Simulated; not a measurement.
# GdIn: density-of-states calculation (part 1 of 2)

- system: GdIn (Pm-3m, 2 atoms in the cell)
- method: DFT PBEsol+U by linear response, scalar-relativistic, plane waves, PAW, spin-polarised

It belongs to a series of runs on one base structure; here: U by self-consistent. Figures and captions count atoms from 1; the log counts them from 0 in places.

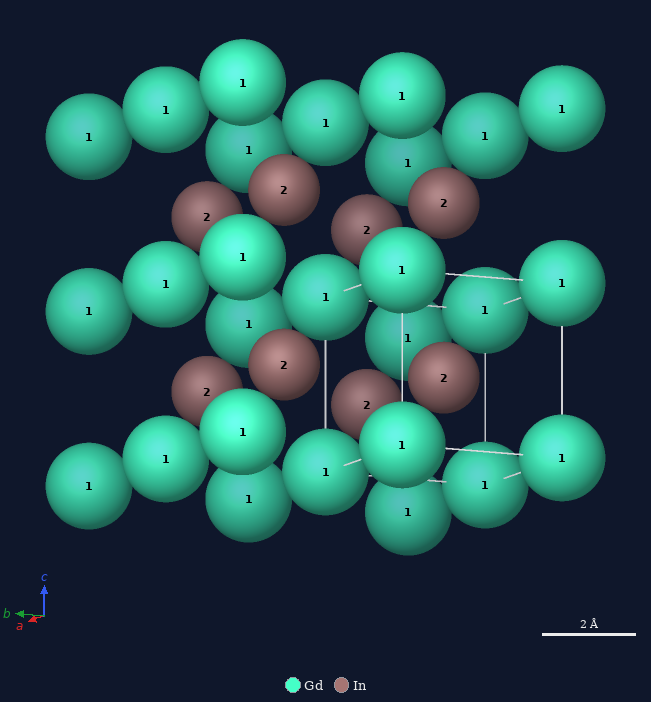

Figure 1. The input geometry (spheres-only view of the cell of the calculation, repeated 2 × 2 × 2, seen at an oblique angle; atoms are numbered from 1 in the order of the input).

Input:
```yaml
crystal:
  lattice:
    - [3.829998023, 0.0, 0.0]
    - [0.0, 3.829998023, 0.0]
    - [0.0, 0.0, 3.829998023]
  atoms:
    - { symbol: Gd, position: [0.0, 0.0, 0.0], spin: 7.0 }
    - { symbol: In, position: [0.5, 0.5, 0.5] }
basis:
  ecutwfc: 420
  ecutrho_ratio: 4
kpoints:
  mp_grid: { grid: [6, 6, 6] }
hamiltonian:
  xc: pbesol
  hubbard:
    sites: [{ species: Gd, l: f, u_eff: self-consistent, starting_u: 6.0 }]
    lr: { qmesh: [2, 2, 2], max_cycles: 8 }
scf:
  occupations: { method: gaussian, width: 0.05 }
output:
  forces: true
  stress: true
  eigenvalues: true
  populations: true
  hubbard: { sites: [{ species: Gd, l: f }] }
  dos: { projected: true, de: 0.02 }
  write_density: true
  write_potential: true
  elf: true
  volumetric_format: npy
magnetization:
  spin_polarized: true
checkpoint:
  read: start.run
  write: ck
  compress: false
  write_wavefunctions: false
  write_every: 100000
```

Launched with:
```bash
dft run input.yaml --threads 4 --pin off --max-ram 6144MiB --backend cpu --events-out ev --progress --plain --runs-dir out
```

The program's output:
```
Warning: output.stress: scf.convergence.dr2_threshold = 1e-7 eV (the SCF's general default) is looser than the 2e-10 eV advised for a printed stress (1e-10 eV for each atom of the cell: 2). What an SCF threshold leaves in a stress goes as its square root, and in the free energy as the threshold itself, and one threshold admits the most on a small cell: of the crystals measured, under no hybrid functional and no lock of the moments, on runs that ended without the residual-converged pass, on stresses that held no estimate of that error, the worst erred by over 100 MPa in a component at 1e-7 eV an atom and by under 5 at 1e-10. Set scf.convergence.dr2_threshold to 2e-10 eV or tighter. The threshold is an SCF's pass mark: one that does not reach it within its budget of iterations ends unconverged, or closes short of it on a stop that the run arms, and scf.convergence.dr2_threshold's page says what that costs each kind of run
Warning: checkpoint.read: hamiltonian.xc differs: saved pbe, current pbesol; the SCF iterates under this deck's functional from the saved state
Warning: checkpoint.read: the saved state's DFT+U term is not this run's: `term`: saved at its own U and V, current at U and V computed by this input's settings. As far as this difference goes, the run starts from the state. It converges under its own deck, and can end on the saved state's solution where another lies lower in energy: compare its result with that of a run that reads no state
Gd: projections on atomic orbitals take those of the free atom [Kr 4d10] 4f7 5s2 5p6 5d1 6s2, of charge +0.00 (hamiltonian.pseudopotentials.projection_atoms); the dataset's partial waves leave at most 2.5e-4 of an orbital's norm unspanned inside its sphere
In: projections on atomic orbitals take those of the free atom [Kr] 4d10 5s2 5p1, of charge +0.00 (hamiltonian.pseudopotentials.projection_atoms); the dataset's partial waves leave at most 3.8e-6 of an orbital's norm unspanned inside its sphere
Engine: dft, aarch64-unknown-linux-gnu
Pseudopotentials: kind: paw
Pseudopotential: Gd, paw, valence charge 18, recommended cutoff 420 eV (normal), Gd.paw
Pseudopotential: In, paw, valence charge 13, recommended cutoff 420 eV (normal), In.paw
Functional definition: PBEsol
  exchange = pbesol_x
  correlation = pbesol_c
davidson cushion auto → off  (block headroom 4 ≥ Hubbard manifold empty extent 4; pin scf.eigensolver.cushion to override)
LR-U cycle 1: input U_eff = [6.000] eV
Crystal: 2 atoms, lattice volume = 56.182 Å³
Basis set: ecut = 420 eV, 1045 PW (Γ), exchange–correlation on 54×54×54 points (8 copies of the dense FFT grid, shifted against one another)
Bands: 23, of which v1, the nominal top of the filled ones, is band 16 counted from 1 (15 counted from 0)
Symmetry: 48 space group operations
Space group: Pm-3m (ITA 221), of the structure as read, at distance tolerance 3.8e-5 Å
Magnetic group: BNS 221.92 (UNI 1594), of the structure as read, at distance tolerance 3.8e-5 Å
k-points: 20 of 216
Non-local potential: Gd, projectors of the file, l = 0: 3, l = 1: 2, l = 2: 2, l = 3: 3
Non-local potential: In, projectors of the file, l = 0: 2, l = 1: 2, l = 2: 2, l = 3: 2
PAW form: soft (Blöchl's): semilocal exchange-correlation on the pseudo side does not see the compensation charge
PAW frozen core: Gd, regenerated for the run's functional, and the local potential with it (the file was generated under x = pbe(κ = 0.804, μ = 0.2195149727645171), c = pbe(β = 0.06672455060314922))
PAW frozen core: In, regenerated for the run's functional, and the local potential with it (the file was generated under x = pbe(κ = 0.804, μ = 0.2195149727645171), c = pbe(β = 0.06672455060314922))
PAW one-centre angular grid: Gd, 590 points (default); XC on 64 Gauss nodes
PAW one-centre angular grid: In, 590 points (default); XC on 64 Gauss nodes
Initial density: read from a saved state, or passed on in memory by an earlier SCF of this step, an earlier step, the calling program or the single point that the run made first
Starting moments: Σ|m| = 7 μB on 1 of 2 sites; this step starts from the density that it was given
Initial wavefunctions: pseudopotential atomic-orbital guess
Functional: x = pbesol(κ = 0.804, μ = 0.12345679012345678), c = pbesol(β = 0.046)
iter 1 solved again at ethr=6.67e-5 eV; its pass at ethr=1.00e-1 eV (dr2=2.07e-2 eV) is discarded
SCF iter   1: F=—  HF=-14754.212997 eV  |F-HF|=—  |Δ(HF+E_count)|=         —  Δρ=1.52e-3 (↑1.52e-3 ↓1.34e-3)  dr2=3.38e-3  dr2_m=1.72e-4  M=7.378 μB ∫|m|=7.454 μB  β_m=0.30  ethr=6.67e-5  ⟨swp⟩=7.1  Hψ=6588  notcnv=0
preconditioner: auto → Kerker (q_TF=auto, 2.471 Å⁻¹)  [metal: Δε(μ)=0.025 eV  Ē_g=14.524 eV  σ=0.050 eV  W_gap=0.28  n_scr=18 (ndim 8)  ℏωp=26.7 eV  f_vac=0.000  D(μ)=1.64/eV (n_scr^D=6)]
spin=Collinear: Kerker preconditioning applied to the charge; magnetization (m = ρ↑ − ρ↓) channel mixes plain (no charge-response kernel on spin).
SCF iter   2: F=—  HF=-14754.212374 eV  |F-HF|=—  |Δ(HF+E_count)|=   6.23e-4  Δρ=1.05e-3 (↑1.05e-3 ↓8.67e-4)  dr2=1.53e-3  dr2_m=1.12e-4  M=7.375 μB ∫|m|=7.450 μB  β_m=0.55  ethr=1.09e-5  ⟨swp⟩=2.7  Hψ=1639  notcnv=0  defer=3
iter 3 solved again at ethr=1.49e-7 eV; its pass at ethr=4.94e-6 eV (dr2=4.61e-5 eV) is discarded
SCF iter   3: F=—  HF=-14754.212364 eV  |F-HF|=—  |Δ(HF+E_count)|=   9.68e-6  Δρ=3.18e-4 (↑3.18e-4 ↓2.33e-4)  dr2=4.24e-5  dr2_m=2.39e-5  M=7.367 μB ∫|m|=7.436 μB  β_m=0.78  ethr=1.49e-7  ⟨swp⟩=4.7  Hψ=4044  notcnv=0
SCF iter   4: F=—  HF=-14754.212477 eV  |F-HF|=—  |Δ(HF+E_count)|=   1.13e-4  Δρ=1.32e-4 (↑1.32e-4 ↓9.30e-5)  dr2=1.08e-5  dr2_m=4.33e-6  M=7.360 μB ∫|m|=7.429 μB  β_m=0.79  ethr=1.37e-7  ⟨swp⟩=4.3  Hψ=2253  notcnv=0
SCF iter   5: F=—  HF=-14754.212497 eV  |F-HF|=—  |Δ(HF+E_count)|=   1.94e-5  Δρ=4.70e-5 (↑4.70e-5 ↓3.94e-5)  dr2=1.03e-6  dr2_m=6.90e-7  M=7.356 μB ∫|m|=7.424 μB  β_m=0.75  ethr=3.47e-8  ⟨swp⟩=4.5  Hψ=2241  notcnv=0
SCF iter   6: F=—  HF=-14754.212499 eV  |F-HF|=—  |Δ(HF+E_count)|=   2.43e-6  Δρ=1.90e-5 (↑1.90e-5 ↓1.85e-5)  dr2=1.05e-7  dr2_m=1.37e-7  M=7.355 μB ∫|m|=7.423 μB  β_m=0.87  ethr=3.33e-9  ⟨swp⟩=4.8  Hψ=2492  notcnv=0  defer=1
SCF iter   7: F=—  HF=-14754.212500 eV  |F-HF|=—  |Δ(HF+E_count)|=   6.73e-7  Δρ=4.15e-6 (↑4.15e-6 ↓3.15e-6)  dr2=1.72e-8  dr2_m=4.61e-9  M=7.354 μB ∫|m|=7.422 μB  β_m=0.94  ethr=3.40e-10  ⟨swp⟩=4.8  Hψ=2091  notcnv=0
SCF iter   8: F=—  HF=-14754.212500 eV  |F-HF|=—  |Δ(HF+E_count)|=   2.07e-8  Δρ=7.80e-7 (↑7.63e-7 ↓7.80e-7)  dr2=1.94e-9  dr2_m=5.52e-11  M=7.354 μB ∫|m|=7.422 μB  β_m=0.97  ethr=5.54e-11  ⟨swp⟩=4.2  Hψ=1909  notcnv=0
SCF iter   9: F=—  HF=-14754.212500 eV  |F-HF|=—  |Δ(HF+E_count)|=  6.91e-11  Δρ=1.82e-7 (↑1.82e-7 ↓1.41e-7)  dr2=5.77e-11  dr2_m=4.48e-12  M=7.354 μB ∫|m|=7.422 μB  β_m=0.98  ethr=6.25e-12  ⟨swp⟩=4.7  Hψ=2280  notcnv=0
SCF iter  10: F=-14754.212500 eV  HF=-14754.212500 eV  |F-HF|=3.64e-12  |Δ(HF+E_count)|=  1.46e-11  Δρ=3.34e-8 (↑3.34e-8 ↓2.56e-8)  dr2=1.71e-12  dr2_m=1.47e-13  M=7.354 μB ∫|m|=7.422 μB  ethr=1.00e-12  ⟨swp⟩=3.5  Hψ=1721  notcnv=0
SCF 1 converged in 10 iterations: F = -14754.212500 eV  dr2 = 1.71e-12
  greatest PAW one-centre occupation: 0.998 electrons in one spin orbital (limit 2), on the Gd atom at site 0 (counted from 0), in its partial waves of l = 0
NSCF: frozen V_eff on 20 k-points
NSCF: frozen V_eff on 80 k-points
DFPT response loops at q = (0, 0, -0.5) (fractional): preconditioner auto → Kerker (q_TF=auto, 2.471 Å⁻¹) (partly filled bands, converged f_vac=0.000); β = 1.00, the filter's whole step (`scf.mixing.beta` (0.30) is not read by the response loops under this deck's `scf.mixing.preconditioner`; to damp them name `kerker` or `kerker_dos`, under which they read `scf.mixing.beta`, and type it under 1.00, their step now; both keys bind the ground state too); Broyden in place of MSR1
NSCF: frozen V_eff on 80 k-points
DFPT response loops at q = (0, -0.5, -0.5) (fractional): mixed as the last ones told, above
NSCF: frozen V_eff on 20 k-points
DFPT response loops at q = (0, 0, 0) (fractional): mixed as the last ones told, above
NSCF: frozen V_eff on 40 k-points
DFPT response loops at q = (-0.5, -0.5, -0.5) (fractional): mixed as the last ones told, above
LR-U cycle 1: largest |computed − input| of the U and V asked for = 3.2423 eV
LR-U cycle 2: input U_eff = [2.758] eV
Initial density: handed on by an earlier stage of this run
Initial wavefunctions: pseudopotential atomic-orbital guess (no wavefunctions were taken with the density)
iter 1 solved again at ethr=1.67e-5 eV; its pass at ethr=1.00e-1 eV (dr2=5.18e-3 eV) is discarded
SCF iter   1: F=—  HF=-14754.255340 eV  |F-HF|=—  |Δ(HF+E_count)|=         —  Δρ=2.73e-3 (↑2.70e-4 ↓2.73e-3)  dr2=3.60e-3  dr2_m=1.05e-3  M=7.329 μB ∫|m|=7.396 μB  β_m=0.30  ethr=1.67e-5  ⟨swp⟩=8.6  Hψ=6997  notcnv=1
preconditioner: auto → Kerker (q_TF=auto, 2.471 Å⁻¹)  [metal: Δε(μ)=0.034 eV  Ē_g=13.423 eV  σ=0.050 eV  W_gap=0.37  n_scr=18 (ndim 8)  ℏωp=26.7 eV  f_vac=0.000  D(μ)=1.88/eV (n_scr^D=18)]
spin=Collinear: Kerker preconditioning applied to the charge; magnetization (m = ρ↑ − ρ↓) channel mixes plain (no charge-response kernel on spin).
SCF iter   2: F=—  HF=-14754.254546 eV  |F-HF|=—  |Δ(HF+E_count)|=   7.95e-4  Δρ=1.74e-3 (↑4.19e-4 ↓1.74e-3)  dr2=1.07e-3  dr2_m=5.84e-4  M=7.330 μB ∫|m|=7.396 μB  β_m=0.52  ethr=1.16e-5  ⟨swp⟩=2.7  Hψ=1909  notcnv=0
SCF iter   3: F=—  HF=-14754.254436 eV  |F-HF|=—  |Δ(HF+E_count)|=   1.09e-4  Δρ=5.91e-4 (↑8.76e-5 ↓5.91e-4)  dr2=2.43e-4  dr2_m=4.05e-5  M=7.329 μB ∫|m|=7.396 μB  β_m=0.56  ethr=3.45e-6  ⟨swp⟩=3.3  Hψ=1629  notcnv=0
iter 4 solved again at ethr=1.51e-8 eV; its pass at ethr=7.83e-7 eV (dr2=4.70e-6 eV) is discarded
SCF iter   4: F=—  HF=-14754.254387 eV  |F-HF|=—  |Δ(HF+E_count)|=   4.94e-5  Δρ=5.32e-5 (↑5.32e-5 ↓5.30e-5)  dr2=4.62e-6  dr2_m=3.34e-8  M=7.330 μB ∫|m|=7.396 μB  β_m=0.68  ethr=1.51e-8  ⟨swp⟩=5.0  Hψ=4246  notcnv=0  defer=1
SCF iter   5: F=—  HF=-14754.254393 eV  |F-HF|=—  |Δ(HF+E_count)|=   6.03e-6  Δρ=2.81e-5 (↑2.54e-5 ↓2.81e-5)  dr2=1.54e-6  dr2_m=1.06e-8  M=7.330 μB ∫|m|=7.396 μB  β_m=0.84  ethr=1.49e-8  ⟨swp⟩=3.0  Hψ=1740  notcnv=0  defer=1
SCF iter   6: F=—  HF=-14754.254394 eV  |F-HF|=—  |Δ(HF+E_count)|=   1.35e-6  Δρ=1.04e-5 (↑1.04e-5 ↓7.00e-6)  dr2=1.34e-7  dr2_m=9.23e-9  M=7.330 μB ∫|m|=7.396 μB  β_m=0.92  ethr=4.97e-9  ⟨swp⟩=4.0  Hψ=2039  notcnv=0  defer=1
SCF iter   7: F=—  HF=-14754.254394 eV  |F-HF|=—  |Δ(HF+E_count)|=   2.52e-8  Δρ=3.07e-6 (↑2.97e-6 ↓3.07e-6)  dr2=1.74e-8  dr2_m=1.12e-9  M=7.330 μB ∫|m|=7.396 μB  β_m=0.96  ethr=4.33e-10  ⟨swp⟩=3.9  Hψ=2056  notcnv=0  defer=1
SCF iter   8: F=—  HF=-14754.254394 eV  |F-HF|=—  |Δ(HF+E_count)|=   2.82e-9  Δρ=1.05e-6 (↑7.85e-7 ↓1.05e-6)  dr2=1.82e-9  dr2_m=1.31e-10  M=7.330 μB ∫|m|=7.396 μB  β_m=0.96  ethr=5.60e-11  ⟨swp⟩=3.8  Hψ=2100  notcnv=0  defer=1
SCF iter   9: F=—  HF=-14754.254394 eV  |F-HF|=—  |Δ(HF+E_count)|=  4.42e-10  Δρ=2.69e-7 (↑2.39e-7 ↓2.69e-7)  dr2=6.48e-11  dr2_m=1.68e-11  M=7.330 μB ∫|m|=7.396 μB  β_m=0.98  ethr=5.86e-12  ⟨swp⟩=4.8  Hψ=2128  notcnv=0  defer=1
SCF iter  10: F=-14754.254394 eV  HF=-14754.254394 eV  |F-HF|=5.46e-12  |Δ(HF+E_count)|=  6.00e-11  Δρ=1.02e-7 (↑1.02e-7 ↓7.13e-8)  dr2=7.15e-12  dr2_m=2.44e-12  M=7.330 μB ∫|m|=7.396 μB  ethr=1.00e-12  ⟨swp⟩=3.6  Hψ=1725  notcnv=0
SCF 2 converged in 10 iterations: F = -14754.254394 eV  dr2 = 7.15e-12
[... from here on the iterations of each SCF are left out, up to the last one ...]
NSCF: frozen V_eff on 20 k-points
NSCF: frozen V_eff on 80 k-points
DFPT response loops at q = (0, 0, -0.5) (fractional): mixed as the last ones told, above
NSCF: frozen V_eff on 80 k-points
DFPT response loops at q = (0, -0.5, -0.5) (fractional): mixed as the last ones told, above
NSCF: frozen V_eff on 20 k-points
DFPT response loops at q = (0, 0, 0) (fractional): mixed as the last ones told, above
NSCF: frozen V_eff on 40 k-points
DFPT response loops at q = (-0.5, -0.5, -0.5) (fractional): mixed as the last ones told, above
LR-U cycle 2: largest |computed − input| of the U and V asked for = 1.4593 eV
LR-U cycle 3: input U_eff = [4.217] eV
preconditioner: auto → Resta (q_TF=auto, 2.471 Å⁻¹)  ε∞=4.7  [insulator: Δε(μ)=0.054 eV  Ē_g=13.943 eV  σ=0.050 eV  W_gap=0.55  n_scr=18 (ndim 8)  ℏωp=26.7 eV  f_vac=0.000  D(μ)=1.67/eV (n_scr^D=18)  ε∞_Penn≈4.7]
spin=Collinear: Resta preconditioning applied to the charge; magnetization (m = ρ↑ − ρ↓) channel mixes plain (no charge-response kernel on spin).
SCF 3 converged in 10 iterations: F = -14754.230498 eV  dr2 = 1.81e-12
NSCF: frozen V_eff on 20 k-points
NSCF: frozen V_eff on 80 k-points
DFPT response loops at q = (0, 0, -0.5) (fractional): mixed as the last ones told, above
NSCF: frozen V_eff on 80 k-points
DFPT response loops at q = (0, -0.5, -0.5) (fractional): mixed as the last ones told, above
NSCF: frozen V_eff on 20 k-points
DFPT response loops at q = (0, 0, 0) (fractional): mixed as the last ones told, above
NSCF: frozen V_eff on 40 k-points
DFPT response loops at q = (-0.5, -0.5, -0.5) (fractional): mixed as the last ones told, above
LR-U cycle 3: largest |computed − input| of the U and V asked for = 0.5956 eV
LR-U cycle 4: input U_eff = [3.621] eV
preconditioner: auto → Resta (q_TF=auto, 2.471 Å⁻¹)  ε∞=4.8  [insulator: Δε(μ)=0.050 eV  Ē_g=13.728 eV  σ=0.050 eV  W_gap=0.52  n_scr=18 (ndim 8)  ℏωp=26.7 eV  f_vac=0.000  D(μ)=1.68/eV (n_scr^D=18)  ε∞_Penn≈4.8]
spin=Collinear: Resta preconditioning applied to the charge; magnetization (m = ρ↑ − ρ↓) channel mixes plain (no charge-response kernel on spin).
SCF 4 converged in 9 iterations: F = -14754.238820 eV  dr2 = 6.20e-12
NSCF: frozen V_eff on 20 k-points
NSCF: frozen V_eff on 80 k-points
DFPT response loops at q = (0, 0, -0.5) (fractional): mixed as the last ones told, above
NSCF: frozen V_eff on 80 k-points
DFPT response loops at q = (0, -0.5, -0.5) (fractional): mixed as the last ones told, above
NSCF: frozen V_eff on 20 k-points
DFPT response loops at q = (0, 0, 0) (fractional): mixed as the last ones told, above
NSCF: frozen V_eff on 40 k-points
DFPT response loops at q = (-0.5, -0.5, -0.5) (fractional): mixed as the last ones told, above
LR-U cycle 4: largest |computed − input| of the U and V asked for = 0.2644 eV
LR-U cycle 5: input U_eff = [3.886] eV
eigensolver tolerance schedule: the retry pair's looser diagonalisation over-reported the residual by 598.67 of it (diagonalisation noise at 0.46 of the residual, at the tolerance the schedule requests for it); recorded, not acted on — ethr = c·dr2/N_el stays at c = 1.0e-1
```

The run behind this (2 atoms in its input) needed 2.4 min (wall time) on 4 threads of Arm Neoverse V1, with a peak memory of 0.59 GiB. The host was shared, so the time is rough. The program was a development build.
